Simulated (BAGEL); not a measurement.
# CH6GeS (SMILES C[S][GeH3]) at HF/3-21G (density fitting with qzvpp-jkfit)

What is the energy change on altering one bond length of CH6GeS at HF/3-21G (density fitting with qzvpp-jkfit)? 

Program for the calculation: BAGEL 1.2.2.

1 further run of the same task is left out (set aside as unsound or not needed).

## Step 1: The structure to begin with

The species is CH6GeS (9 atoms), meant as a singlet with charge 0. SMILES: `C[S][GeH3]`. Geometry: relaxed at PBE0-D4/def2-TZVP.

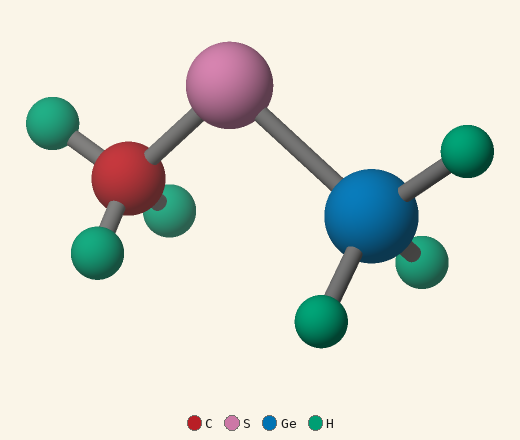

Viewed from a chosen angle; carbon red, sulfur pink, germanium blue, hydrogen teal.

## Step 2: A single-point energy at HF/3-21G (density fitting with qzvpp-jkfit)

File input.json:

```json
{ "bagel" : [

{
  "title" : "molecule",
  "basis" : "3-21g",
  "df_basis" : "qzvpp-jkfit",
  "angstrom" : true,
  "geometry" : [
    { "atom" : "C", "xyz" : [   -0.731400,    1.034600,   -0.884800 ] },
    { "atom" : "S", "xyz" : [    0.995800,    0.493000,   -0.775100 ] },
    { "atom" : "Ge", "xyz" : [    0.793200,   -1.010500,    0.834400 ] },
    { "atom" : "H", "xyz" : [   -1.388400,    0.211200,   -1.166300 ] },
    { "atom" : "H", "xyz" : [   -0.772000,    1.796300,   -1.663400 ] },
    { "atom" : "H", "xyz" : [   -1.069500,    1.475300,    0.053600 ] },
    { "atom" : "H", "xyz" : [    2.192100,   -1.592900,    1.068400 ] },
    { "atom" : "H", "xyz" : [   -0.191300,   -2.112600,    0.401600 ] },
    { "atom" : "H", "xyz" : [    0.260000,   -0.340700,    2.114300 ] }
  ]
},
{ "title" : "hf", "charge" : 0 },
{ "title" : "print", "file" : "orbitals.molden", "orbitals" : true }

]}
```

Launch:

```
BAGEL_NUM_THREADS=1 BAGEL input.json > input.out
```

The program printed:

```text
* using 1 threads per process

  ===============================================================
  ===============================================================

  *** Geometry ***

  { "atom" : "C", "xyz" : [     -1.382146,      1.955111,     -1.672030 ] },
  { "atom" : "S", "xyz" : [      1.881789,      0.931635,     -1.464727 ] },
  { "atom" : "Ge", "xyz" : [      1.498931,     -1.909568,      1.576787 ] },
  { "atom" : "H", "xyz" : [     -2.623696,      0.399110,     -2.203988 ] },
  { "atom" : "H", "xyz" : [     -1.458869,      3.394515,     -3.143370 ] },
  { "atom" : "H", "xyz" : [     -2.021062,      2.787913,      0.101289 ] },
  { "atom" : "H", "xyz" : [      4.142469,     -3.010145,      2.018983 ] },
  { "atom" : "H", "xyz" : [     -0.361505,     -3.992235,      0.758914 ] },
  { "atom" : "H", "xyz" : [      0.491329,     -0.643830,      3.995448 ] },

  Number of auxiliary basis functions:      577

  Since a DF basis is specified, we compute 2- and 3-index integrals:
    o Being stored without compression. Storage requirement is 0.014 GB

  Number of basis functions:       56
  Number of electrons      :       60

    * METHOD: MOLECULE                             0.27

  *** RHF ***

  === Nuclear Repulsion ===
   264.1407378115

      * DIIS with orbital gradients will be used.

  === RHF iteration (3-21g) ===
      0      -2501.99054101          0.00922909           0.07
      1      -2502.02768496          0.00225639           0.07
      2      -2502.03025530          0.00078211           0.06
      3      -2502.03054174          0.00007772           0.06
      4      -2502.03054742          0.00002660           0.07
      5      -2502.03054818          0.00000766           0.07
      6      -2502.03054824          0.00000182           0.06
      7      -2502.03054824          0.00000046           0.07
      8      -2502.03054824          0.00000010           0.08
      9      -2502.03054824          0.00000003           0.08
     10      -2502.03054824          0.00000001           0.07
    * SCF iteration converged.

    * Permanent dipole moment:
           (    0.697649,     0.283194,    -0.475534) a.u.

    * METHOD: HF                                   0.93

    * METHOD: PRINT                                0.01

  ===============================================================
```

Wall time 1.6 s (1 thread of Intel Xeon Platinum 8488C (Sapphire Rapids), shared host); peak memory 0.11 GiB.

## Step 3: The distorted shape at the same level

File hf.json:

```json
{ "bagel": [

{
  "title": "molecule",
  "basis": "3-21g",
  "df_basis": "qzvpp-jkfit",
  "angstrom": true,
  "geometry": [
    { "atom": "C", "xyz": [   -0.402922,    1.446273,   -0.744059 ] },
    { "atom": "S", "xyz": [    1.324278,    0.904673,   -0.634359 ] },
    { "atom": "Ge", "xyz": [    1.121678,   -0.598827,    0.975141 ] },
    { "atom": "H", "xyz": [   -1.388400,    0.211200,   -1.166300 ] },
    { "atom": "H", "xyz": [   -0.443522,    2.207973,   -1.522659 ] },
    { "atom": "H", "xyz": [   -0.741022,    1.886973,    0.194341 ] },
    { "atom": "H", "xyz": [    2.520578,   -1.181227,    1.209141 ] },
    { "atom": "H", "xyz": [    0.137178,   -1.700927,    0.542341 ] },
    { "atom": "H", "xyz": [    0.588478,    0.070973,    2.255041 ] }
  ]
},
{
  "title": "hf"
},
{
  "title": "print",
  "file": "orbitals.molden",
  "orbitals": true
}

]}
```

Launch:

```
BAGEL_NUM_THREADS=1 BAGEL hf.json > hf.out
```

The program printed:

```text
* using 1 threads per process

  ===============================================================
  ===============================================================

  *** Geometry ***

  { "atom" : "C", "xyz" : [     -0.761412,      2.733060,     -1.406068 ] },
  { "atom" : "S", "xyz" : [      2.502523,      1.709584,     -1.198765 ] },
  { "atom" : "Ge", "xyz" : [      2.119664,     -1.131619,      1.842749 ] },
  { "atom" : "H", "xyz" : [     -2.623696,      0.399110,     -2.203988 ] },
  { "atom" : "H", "xyz" : [     -0.838135,      4.172464,     -2.877408 ] },
  { "atom" : "H", "xyz" : [     -1.400329,      3.565862,      0.367251 ] },
  { "atom" : "H", "xyz" : [      4.763202,     -2.232196,      2.284945 ] },
  { "atom" : "H", "xyz" : [      0.259229,     -3.214286,      1.024876 ] },
  { "atom" : "H", "xyz" : [      1.112062,      0.134120,      4.261410 ] },

  Number of auxiliary basis functions:      577

  Since a DF basis is specified, we compute 2- and 3-index integrals:
    o Being stored without compression. Storage requirement is 0.014 GB

  Number of basis functions:       56
  Number of electrons      :       60

    * METHOD: MOLECULE                             0.33

  *** RHF ***

  === Nuclear Repulsion ===
   262.2232072209

      * DIIS with orbital gradients will be used.

  === RHF iteration (3-21g) ===
      0      -2501.90573924          0.00857578           0.07
      1      -2501.94248275          0.00235282           0.06
      2      -2501.94542104          0.00091485           0.06
      3      -2501.94585745          0.00015460           0.06
      4      -2501.94587492          0.00006398           0.07
      5      -2501.94587774          0.00001669           0.06
      6      -2501.94587795          0.00000396           0.06
      7      -2501.94587797          0.00000094           0.06
      8      -2501.94587797          0.00000024           0.06
      9      -2501.94587797          0.00000009           0.06
     10      -2501.94587797          0.00000002           0.06
     11      -2501.94587797          0.00000001           0.06
    * SCF iteration converged.

    * Permanent dipole moment:
           (    0.480941,     0.183224,    -0.566151) a.u.

    * METHOD: HF                                   0.94

    * METHOD: PRINT                                0.01

  ===============================================================
```

Wall time 1.6 s (1 thread of Intel Xeon Platinum 8488C (Sapphire Rapids), shared host); peak memory 0.11 GiB.

## Step 4: Summary of results

Level: HF/3-21G (density fitting with qzvpp-jkfit).

```
                                                         quantity           value
                                        first shape: total energy  -2502.03055 Eh
                                       first shape: dipole moment          2.26 D
                                         first shape: HOMO energy        -9.65 eV
                                         first shape: LUMO energy         3.32 eV
                                       first shape: HOMO–LUMO gap        12.97 eV
                                    distorted shape: total energy  -2501.94588 Eh
                                   distorted shape: dipole moment          1.94 D
                                     distorted shape: HOMO energy        -9.51 eV
                                     distorted shape: LUMO energy         3.15 eV
                                   distorted shape: HOMO–LUMO gap        12.66 eV
energy change with the C1–H4 bond stretched from 1.090 to 1.635 Å        2.304 eV
```

What this shows: With the C1–H4 bond stretched from 1.090 to 1.635 Å the energy rises by 2.30 eV (222 kJ/mol). The first shape isn't relaxed at this level, so the change isn't measured from a minimum.
